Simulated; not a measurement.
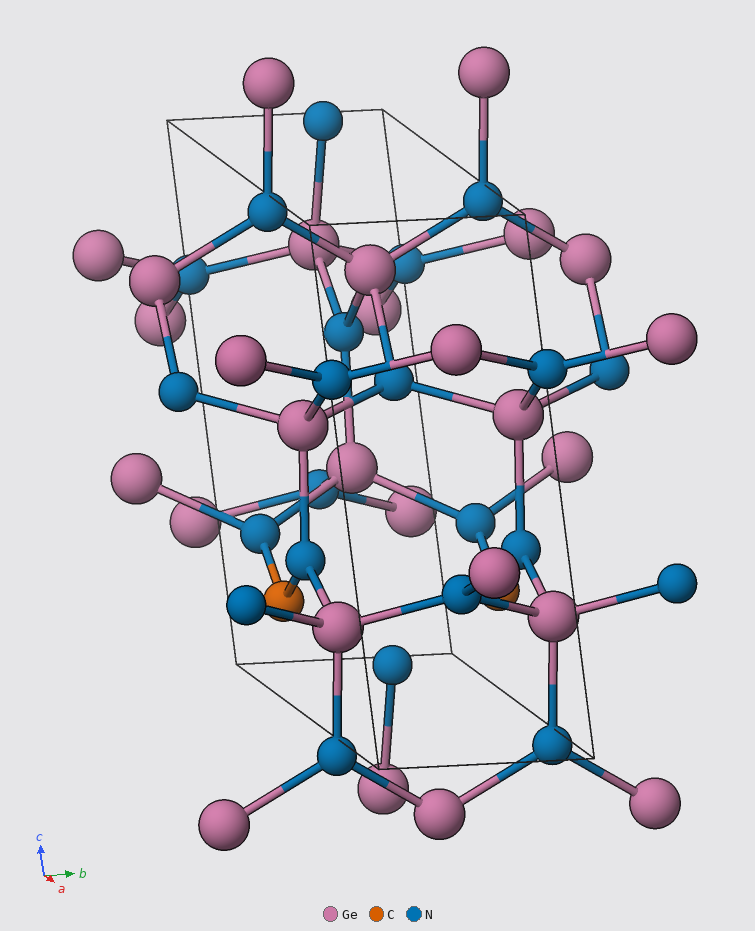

Ball-and-stick representation of a periodic structure, projected slightly off an axis. Atoms at the boundary of the conventional unit cell (the box) are drawn once for each face, edge or corner they touch. The first bonded neighbours in the surrounding cells are also shown.

Ge₅CN₈, space group Pm (No. 6), a = 7.652 Å, b = 3.023 Å, c = 7.771 Å, α = 90.00°, β = 118.67°, γ = 90.00°. It derives from a structure type filled with these elements by a generator (whether the compound takes this form wasn't checked). Earlier steps of the study, as a rule a relaxation of our own, may have changed the cell and positions, so they can lie some per cent off the listed ones. It was run through an electronic-structure code as a DFT input.

This one geometry was computed with an electronic-structure code (DFT, plane waves, PAW) at five levels of theory: PBE with spin-orbit coupling, HSE06, r2SCAN, PBE and PBE0. It was relaxed beforehand with r2SCAN.

Question: Which level gives the highest pressure at this volume, and what does that say about its equilibrium volume?

Answer: Highest: PBE with spin-orbit coupling (6.4 GPa) and PBE (6.4 GPa), which points to the largest equilibrium volume. Lowest, with the smallest volume: HSE06 (-1.4 GPa) and PBE0 (-1.6 GPa). Levels within 0.5 GPa of each other can't be told apart.

Question: How does the band gap change with the level of theory?

Answer: PBE with spin-orbit coupling: a gap of 1.21 eV, indirect; PBE: a gap of 1.21 eV, indirect; r2SCAN: a gap of 1.50 eV, indirect; HSE06: a gap of 2.53 eV, indirect; PBE0: a gap of 3.26 eV, indirect.

Question: Collect the results in a table.

Answer:
| level | cutoff (eV) | k-mesh of the run's cell | gap (eV) | pressure (GPa) |
| --- | --- | --- | --- | --- |
| PBE with spin-orbit coupling | 420 | 4×8×4 | 1.21 | 6.4 |
| HSE06 | 420 | 2×6×2 | 2.53 | -1.4 |
| r2SCAN | 500 | 4×8×4 | 1.50 | 0.0 |
| PBE | 420 | 4×8×4 | 1.21 | 6.4 |
| PBE0 | 420 | 2×6×2 | 3.26 | -1.6 |

Gaps are taken on the k-mesh, the band path or extra points of each run.

Cost: 5 timed runs behind this (inputs of 14 atoms) took 6.9 to 58 s of wall time each (median 9.8 s), on one NVIDIA H100 GPU, with 2 threads of AMD EPYC 7R13 (Zen 3). Of these: PBE band structure, 6.9 s; r2SCAN single point, 7.5 s; HSE06 single point, 51 s; PBE0 single point, 58 s. Each time covers all that its run computed. The hosts were shared, so the times are rough. The program was a development build.
